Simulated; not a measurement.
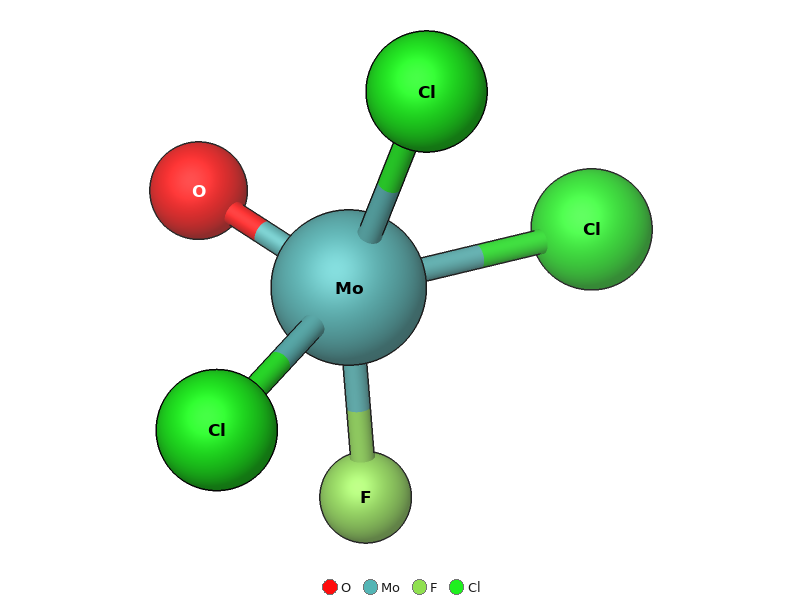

The picture shows the input geometry.

Input file:

```yaml
crystal:
  periodic: [false, false, false]
  atoms:
    - {symbol: O, position_ang: [-1.708505, -0.109294, 0.203001]}
    - {symbol: Mo, position_ang: [-0.079822, -0.030182, 0.050239]}
    - {symbol: F, position_ang: [0.571304, -0.526067, 1.707168]}
    - {symbol: Cl, position_ang: [0.577969, -2.105717, -0.593311]}
    - {symbol: Cl, position_ang: [0.185753, 0.636022, -2.102395]}
    - {symbol: Cl, position_ang: [0.495401, 2.071138, 0.689196]}
basis:
  gaussian: {orbitals: def2-SVP}
hamiltonian: {xc: {name: revPBE}, dispersion: d3bjatm}
md: {timestep: 1 fs, n_steps: 50, ensemble: nvt_langevin, temperature: 700, initial_velocities: maxwell_boltzmann, friction: 0.01, seed: 402}
```

Command:

```sh
dft run in.yaml --threads 4 --pin off --events-out ev --progress --plain --max-ram 10444MiB
```

Result (its end):

```
mean field -44171.16621988 eV, -1623.2604182889 hartree, gradient 1.3e-5 eV, S^2 0.000000; 2 other end points of the search recorded, 0 dependent functions left out
the calculation of the forces begins
reference -44171.16630660 eV, -1623.2604214756 hartree; 41, 41 occupied and 72, 72 virtual orbitals, 1179 factors
md step    50: t =    50.00 fs  T =   454.7 K  F+E_penalty+E_count = -44171.73600608 eV  E_kin = 0.352677 eV  (52 SCF iters, 5 dispersion substeps)
Total energy: -44171.73609280 eV, -1623.2813607322 hartree
Atom 0 at    -1.713997    -0.326271     0.237879 Å, force    -1.448496     0.711076     0.477991 eV/Å
Atom 1 at    -0.097111    -0.062844     0.108541 Å, force     1.886769     0.327891    -2.134108 eV/Å
Atom 2 at     0.776585    -0.559101     1.636934 Å, force     0.217892    -0.371288     0.869310 eV/Å
Atom 3 at     0.269936    -2.269578    -0.617504 Å, force     0.282853     0.406753    -0.026724 eV/Å
Atom 4 at     0.330186     0.706885    -2.121364 Å, force    -0.334960    -0.503175     0.915340 eV/Å
Atom 5 at     0.591201     2.129763     0.753101 Å, force    -0.604058    -0.571257    -0.101808 eV/Å
Dipole moment:    -0.038356    -0.011980     0.029516 e Å
```

Self-consistency was reached.

Run time: a run of the calculation behind this (6 atoms in its input) took 84 s of wall time on 4 threads of Arm Neoverse V1. The host was shared, and the program was a development build.
